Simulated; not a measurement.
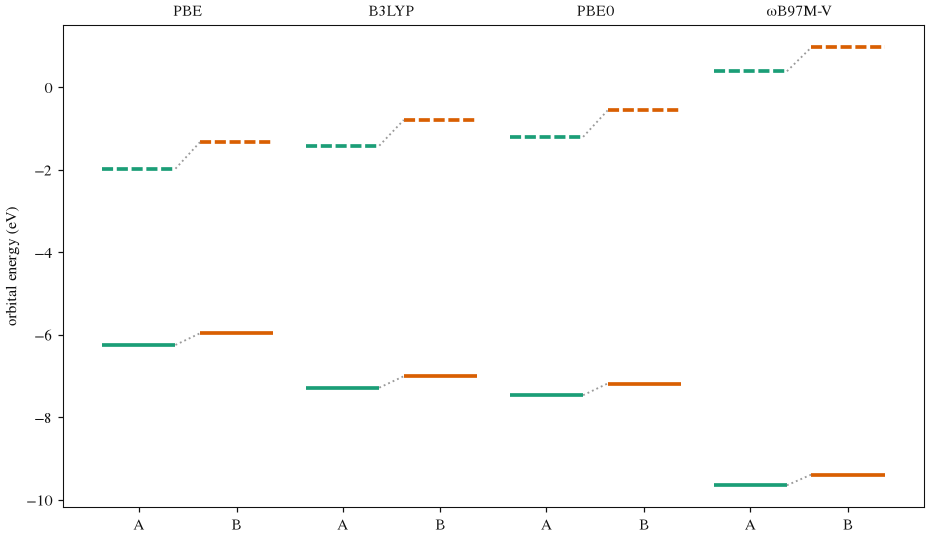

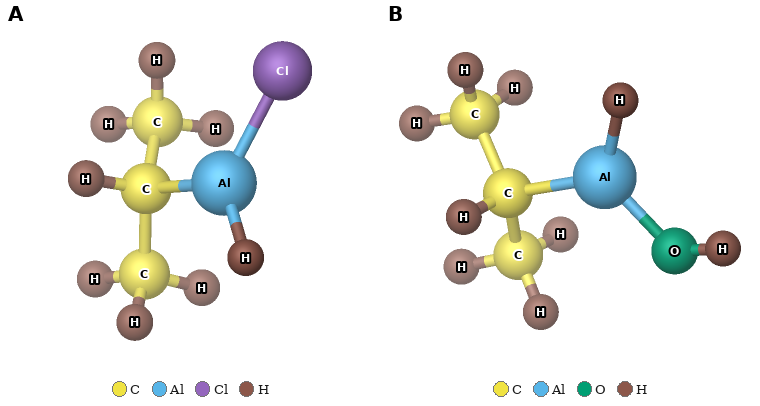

One change: A, C₃H₈AlCl (SMILES C[CH](C)[AlH][Cl]), becomes B, C₃H₉AlO (SMILES C[CH](C)[AlH][OH]). Cl on Al is replaced by OH. HOMO (solid) and LUMO (dashed) computed in def2-TZVPP at PBE0-D4/def2-TZVP geometries, both minima by their frequencies, gas phase. Empty levels above zero depend strongly on the basis.

What does the change do to HOMO and LUMO?

PBE: the HOMO rises by 0.28 eV, the LUMO rises by 0.64 eV, and the separation goes from 4.27 to 4.63 eV. B3LYP: the HOMO rises by 0.28 eV, the LUMO rises by 0.62 eV, and the separation goes from 5.87 to 6.21 eV. PBE0: the HOMO rises by 0.28 eV, the LUMO rises by 0.64 eV, and the separation goes from 6.26 to 6.62 eV. ωB97M-V: the HOMO rises by 0.26 eV, the LUMO rises by 0.58 eV, and the separation goes from 10.04 to 10.36 eV.

Do the functionals agree on the effect?

They agree on the direction for both levels; the HOMO shift lies between 0.26 and 0.28 eV and the LUMO shift between 0.58 and 0.64 eV, while the separations themselves differ by up to 5.8 eV between functionals.

Note: one conformer of each flexible molecule.
